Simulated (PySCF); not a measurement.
## Ru⁻: atomic calculation

Ru⁻, configuration 1s2 2s2 2p6 3s2 3p6 3d10 4s2 4p6 4d7 5s2, multiplicity 4. Computed at this level: unrestricted r2SCANh, aug-cc-pVTZ-DK, spin-free X2C-1e, Gaussian nucleus (PySCF).

### The input
```python
from pyscf import gto, scf, dft, mp, cc
import basis_set_exchange as bse
mol = gto.M(atom="Ru 0 0 0", charge=-1, spin=3, symmetry="D2h",
            basis=gto.basis.parse(bse.get_basis("aug-cc-pVTZ-DK", elements=["Ru"], fmt="nwchem")),
            nucmod="G")
mf = dft.UKS(mol, xc="HYB_MGGA_XC_R2SCANH").sfx2c1e()
mf.irrep_nelec = {'Ag': (9, 8), 'B1g': (2, 2), 'B2g': (2, 1), 'B3g': (2, 1), 'B1u': (3, 3), 'B2u': (3, 3), 'B3u': (3, 3)}
mf.kernel()
```

The script is an equivalent of what the driver set up; the driver started from orbitals of its own, so the log can be shorter than this script's would be, and it computed the properties (radii, ⟨L²⟩, response) afterwards. It held the occupations shell by shell, which the script's counts by irreducible representation don't always enforce.

### Output (extracts)
```
damping factor = 0
level_shift factor = 0
DIIS = <class 'pyscf.scf.diis.CDIIS'>
diis_start_cycle = 1
diis_space = 10
diis_damp = 0
SCF conv_tol = 1e-09
SCF conv_tol_grad = None
number electrons alpha = 24  beta = 21
XC functionals = HYB_MGGA_XC_R2SCANH
    M. Bursch, H. Neugebauer, S. Ehlert, and S. Grimme.,  J. Chem. Phys. 156, 134105 (2022)
cycle= 1 E= -4530.22120652323  delta_E= -0.0203  |g|= 0.0449  |ddm|= 1.16
cycle= 2 E= -4530.22177919695  delta_E= -0.000573  |g|= 0.0176  |ddm|= 0.0957
cycle= 3 E= -4530.22184819854  delta_E= -6.9e-05  |g|= 0.00509  |ddm|= 0.0437
cycle= 4 E= -4530.22186517386  delta_E= -1.7e-05  |g|= 0.00367  |ddm|= 0.0246
cycle= 5 E= -4530.22187804887  delta_E= -1.29e-05  |g|= 0.000536  |ddm|= 0.0156
cycle= 6 E= -4530.22188020329  delta_E= -2.15e-06  |g|= 0.000134  |ddm|= 0.0133
cycle= 7 E= -4530.22188027967  delta_E= -7.64e-08  |g|= 2.68e-05  |ddm|= 0.0024
cycle= 8 E= -4530.22188028054  delta_E= -8.77e-10  |g|= 2.85e-06  |ddm|= 0.000186
converged SCF energy = -4530.22188028054  <S^2> = 3.8217844  2S+1 = 4.0357326
```

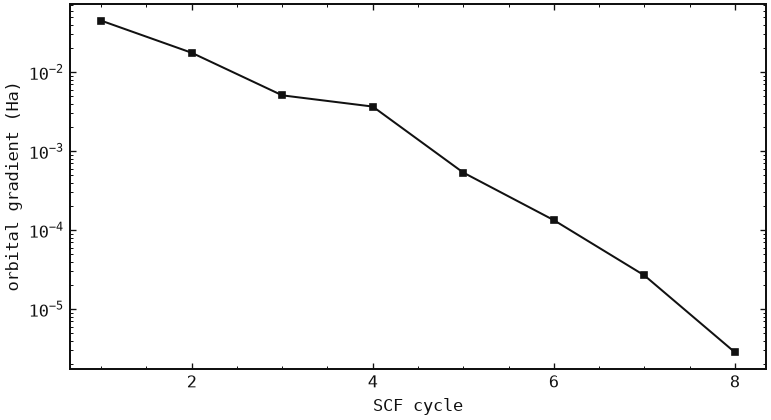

*Convergence: orbital gradient against the SCF cycle.*

The residual falls at every step. It goes from 0.045 to 2.9×10⁻⁶ in 8 steps.

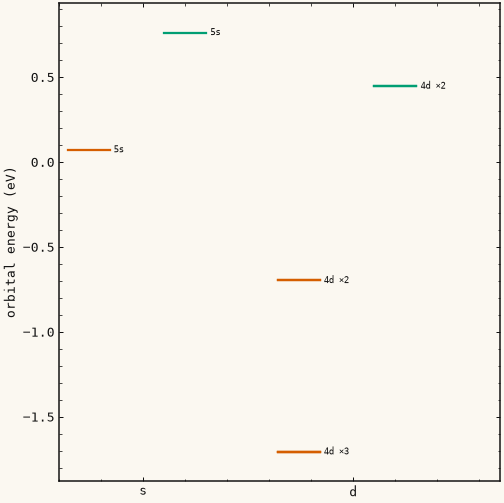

*Orbital energies of the mean field, from the top down to −1.70 eV, by angular momentum, α spin at the left of each column and β at the right; ×n counts the orbitals under one label.*

The highest filled orbital is 5s β at 0.762 eV, the lowest empty one p β at 2.64 eV. A filled level above zero isn't a property of the atom (see the remarks).

### Key numbers

- outcome: converged; a filled orbital lies above zero
- total energy: −4530.2219 hartree
- ⟨S²⟩: 3.822
- ⟨L²⟩: 12.04
- SCF iterations: 8
- hardware: 1 CPU thread, shared host
- CPU time: 11 s (integrals apart)

### Remarks

The highest filled orbital (5s, 0.762 eV) lies above zero. That is common for anions, where the functional's self-interaction leaves the outer electrons unbound; only the finite basis holds them, so such levels depend on it.
